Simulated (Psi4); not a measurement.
# AlNH3O (SMILES [NH2][Al][OH]): U-wB97M-V/def2-SVPD

Aim: the vertical ionisation energy of AlNH3O at U-wB97M-V/def2-SVPD, from 2 runs. 

The results are computed with Psi4 1.11.

2 further runs of the same task are left out: 2 set aside as unsound or not needed. Runs told in other sessions of the task aren't counted.

## 1. Starting point

AlNH3O has 6 atoms, charge 0, and is taken as a doublet. As SMILES, `[NH2][Al][OH]`. The coordinates come from a PBE0-D4/def2-TZVP relaxation. This is one conformer, not always the lowest.

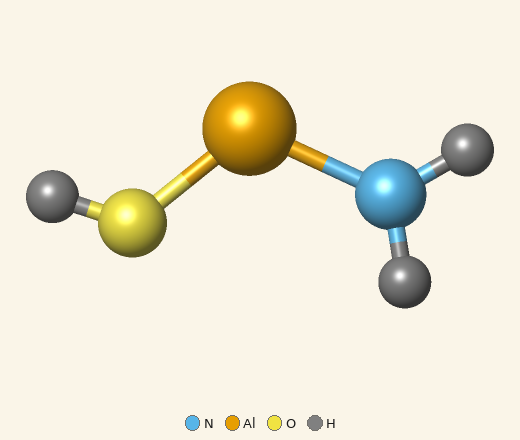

Viewed from a chosen angle; nitrogen blue, aluminium amber, oxygen yellow, hydrogen grey.

## 2. The energy at U-wB97M-V/def2-SVPD

File alh3no.xyz:

```xyz
6
AlH3NO
N     -0.923900     0.240200    -0.760800
Al     0.595200     0.601300     0.070700
O      1.194100    -0.618500     1.101200
H     -1.434300    -0.623600    -0.657200
H     -1.394700     0.861600    -1.396800
H      2.005700    -0.525100     1.596800
```

File run.py:

```python
import psi4

psi4.set_memory(2200000000)
psi4.set_num_threads(1)
psi4.set_output_file('psi4.out', False)

with open('alh3no.xyz') as f:
    atoms = ''.join(f.readlines()[2:])
m = psi4.geometry('0 2\n' + atoms + 'symmetry c1\nno_reorient\nno_com')

psi4.set_options({
    'reference': 'uks',
    'puream': True,
    'e_convergence': 1e-09,
    'd_convergence': 1e-08,
    'scf_type': 'pk',
    'dft_radial_points': 99,
    'dft_spherical_points': 590,
    'maxiter': 100,
})

e_tot, wfn = psi4.energy('wb97m-v/def2-SVPD', return_wfn=True)
print('E =', round(e_tot, 9))
for k, v in sorted(psi4.core.scalar_variables().items()):
    print(f'{k:45s} {v:18.10f}')
```

Started as:

```sh
$ python run.py
```

psi4.out:

```text
[...]
  Running in c1 symmetry.
[...]
  Nuclear repulsion =   93.731213434316217
[...]
  Multiplicity = 2
[...]
  Nalpha       = 16
  Nbeta        = 15
[...]
    Number of basis functions: 91
[...]
   @UKS iter   1:  -373.67854382599359   -5.55978e-01   1.00183e-02 ADIIS/DIIS
[...]
   @UKS iter  12:  -374.03412246080410   -2.27942e-11   9.69666e-09 DIIS
[...]
   @S^2 Observed:                7.509602705E-01
[...]
    Orbital Energies [Eh]
    ---------------------
    Alpha Occupied:
       1A    -56.303334     2A    -19.332619     3A    -14.488089
       4A     -4.290644     5A     -2.808714     6A     -2.808600
       7A     -2.803926     8A     -1.086936     9A     -0.936826
      10A     -0.613696    11A     -0.579613    12A     -0.518547
      13A     -0.464263    14A     -0.435128    15A     -0.363630
      16A     -0.273031
    Alpha Virtual:
      17A      0.045611    18A      0.052422    19A      0.063688
      20A      0.102710    21A      0.108970    22A      0.123398
      23A      0.135013    24A      0.152649    25A      0.159444
[...]
  @UKS Final Energy:  -374.03412246080410
   => Energetics <=
    Nuclear Repulsion Energy =             93.7312134343162171
    One-Electron Energy =                -703.3654492992297946
    Two-Electron Energy =                 261.5412133351104558
    DFT Exchange-Correlation Energy =     -26.0694289701744246
    Empirical Dispersion Energy =           0.0000000000000000
    VV10 Nonlocal Energy =                  0.1283290391734148
    Total Energy =                       -374.0341224608040989
  UHF NO Occupations:
  HONO-2 :   14  A 1.9998646
  HONO-1 :   15  A 1.9997729
[...]
 Multipole Moments:
 ------------------------------------------------------------------------------------
     Multipole            Electronic (a.u.)      Nuclear  (a.u.)        Total (a.u.)
 ------------------------------------------------------------------------------------
 L = 1.  Multiply by 2.5417464519 to convert [e a0] to [Debye]
 Dipole X            :        -18.8194266           18.8968833            0.0774567
 Dipole Y            :         -7.7083144            8.0562804            0.3479661
 Dipole Z            :         -7.5842934            7.4566703           -0.1276230
 Magnitude           :                                                    0.3786391
[...]
```

The script printed:

```text
E = -374.034122461
CURRENT ENERGY                                   -374.0341224608
CURRENT REFERENCE ENERGY                         -374.0341224608
DD SOLVATION ENERGY                                 0.0000000000
DFT FUNCTIONAL TOTAL ENERGY                      -374.0341224608
DFT TOTAL ENERGY                                 -374.0341224608
DFT VV10 ENERGY                                     0.1283290392
DFT XC ENERGY                                     -26.0694289702
GRID ELECTRONS ALPHA                               15.9999994739
GRID ELECTRONS BETA                                14.9999994827
GRID ELECTRONS TOTAL                               30.9999989566
NUCLEAR REPULSION ENERGY                           93.7312134343
ONE-ELECTRON ENERGY                              -703.3654492992
PCM POLARIZATION ENERGY                             0.0000000000
PE ENERGY                                           0.0000000000
SCF ITERATION ENERGY                             -374.0341224608
SCF ITERATIONS                                     12.0000000000
SCF TOTAL ENERGY                                 -374.0341224608
TWO-ELECTRON ENERGY                               261.5412133351
XC GRID RADIAL POINTS                              99.0000000000
XC GRID SPHERICAL POINTS                          590.0000000000
XC GRID TOTAL POINTS                           337665.0000000000
```

Wall time 69 s (1 thread of AMD EPYC 9R45 (Zen 5), shared host); peak memory 1.4 GiB.

## 3. The singlet cation at the same level

alh3no.xyz is that of step 2.

File run.py:

```python
import numpy as np
from ase.calculators.psi4 import Psi4
from ase.io import read

a = read('alh3no.xyz')
calc = Psi4(atoms=a, method='wb97m-v', basis='def2-SVPD', memory='2200MB', num_threads=1, charge=1, multiplicity=1, label='psi4-calc', reference='rks')
calc.psi4.set_options({'puream': True, 'e_convergence': 1e-09, 'd_convergence': 1e-08, 'scf_type': 'pk', 'dft_radial_points': 99, 'dft_spherical_points': 590})
a.calc = calc

print(f'energy: {a.get_potential_energy():.6f} eV')
```

Started as:

```sh
$ python run.py
```

psi4-calc.dat:

```text
[...]
  Running in c1 symmetry.
[...]
  Nuclear repulsion =   93.731213434316217
[...]
  Multiplicity = 1
[...]
  Nalpha       = 15
  Nbeta        = 15
[...]
    Number of basis functions: 91
[...]
   @RKS iter   1:  -373.40877078820154   -2.86205e-01   9.54116e-03 DIIS/ADIIS
[...]
   @RKS iter  12:  -373.74619088691622   -6.02540e-12   3.69242e-09 DIIS
[...]
    Orbital Energies [Eh]
    ---------------------
    Doubly Occupied:
       1A    -56.621227     2A    -19.573440     3A    -14.712452
       4A     -4.602760     5A     -3.121133     6A     -3.120064
       7A     -3.113859     8A     -1.316506     9A     -1.149224
      10A     -0.840317    11A     -0.788734    12A     -0.738263
      13A     -0.683988    14A     -0.661697    15A     -0.577669
[...]
  @RKS Final Energy:  -373.74619088691622
   => Energetics <=
    Nuclear Repulsion Energy =             93.7312134343162171
    One-Electron Energy =                -695.4782873683642492
    Two-Electron Energy =                 253.8265477944084125
    DFT Exchange-Correlation Energy =     -25.9514793960374668
    Empirical Dispersion Energy =           0.0000000000000000
    VV10 Nonlocal Energy =                  0.1258146487607955
    Total Energy =                       -373.7461908869162812
[...]
 Multipole Moments:
 ------------------------------------------------------------------------------------
     Multipole            Electronic (a.u.)      Nuclear  (a.u.)        Total (a.u.)
 ------------------------------------------------------------------------------------
 L = 1.  Multiply by 2.5417464519 to convert [e a0] to [Debye]
 Dipole X            :          2.7449041           -1.9880953            0.7568088
 Dipole Y            :          2.7978739           -1.1262401            1.6716338
 Dipole Z            :          0.3957659           -0.7510462           -0.3552803
 Magnitude           :                                                    1.8690488
[...]
```

On the terminal:

```text
energy: -10170.151875 eV
```

Run time: 57 s. Hardware: 1 thread of AMD EPYC 9R45 (Zen 5), shared host; peak memory 1.4 GiB.

## 4. Summary of results

At U-wB97M-V/def2-SVPD:

| quantity | value |
| --- | --- |
| doublet AlNH3O: total energy | -374.03412 Eh |
| doublet AlNH3O: dipole moment | 0.96 D |
| doublet AlNH3O: HOMO energy (highest over α and β) | -7.43 eV |
| doublet AlNH3O: LUMO energy (lowest over α and β) | -0.94 eV |
| doublet AlNH3O: ⟨S²⟩ | 0.751 |
| singlet cation: total energy | -373.74619 Eh |
| singlet cation: HOMO energy | -15.72 eV |
| singlet cation: LUMO energy | -8.21 eV |
| singlet cation: HOMO–LUMO gap | 7.50 eV |
| vertical ionisation energy (to the singlet cation) | 7.835 eV |

What this shows: The vertical ionisation energy comes to 7.84 eV (181 kcal/mol). With no_com the log's rotational constants are taken about the origin, not the centre of mass, so they aren't the molecule's.
